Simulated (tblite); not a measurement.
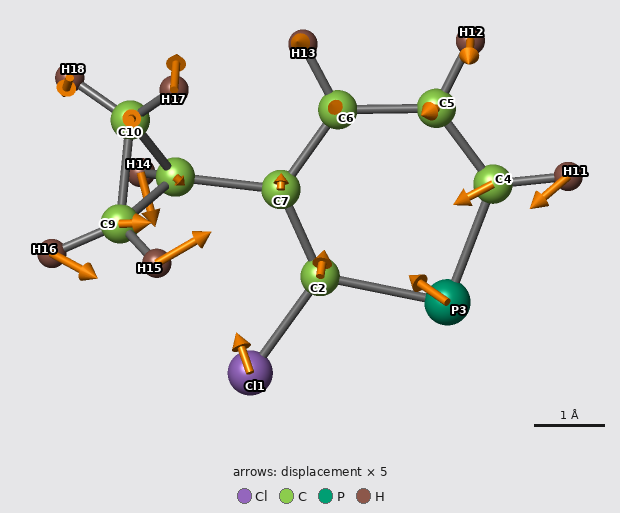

This is a relaxation of C₈H₈ClP. The starting structure is drawn; orange arrows show the displacements, magnified 5 times. The two geometries are superimposed by the best rigid fit.

A ball-and-stick model, seen at a tilt.

Theory: tblite 0.8.0, GFN2-xTB geometry optimisation, gas phase. 

Q: What happened in the run?

A: The atom that moves furthest after the best rigid fit is an H atom (0.19 Å). Largest moves by element: H 0.19 Å, P 0.17 Å, C 0.13 Å, Cl 0.13 Å. Among the contacts that change: C–P 1.860 → 1.742 Å, C–P 1.839 → 1.732 Å, C–C 1.521 → 1.489 Å, C–C 1.411 → 1.384 Å. Among the angles between lasting bonds that change: Cl–C–C 121.3° → 118.4°, P–C–C 123.1° → 125.6°, C–C–H 114.9° → 117.3°. The energy falls by 40.5 kJ/mol in 82 geometry steps.

The GFN2-xTB geometry optimisation behind this (18 atoms in its input) took 0.8 s of wall time on one thread of Intel Xeon Platinum 8488C, with a peak memory of 0.18 GiB. The host was shared, so the time is rough.
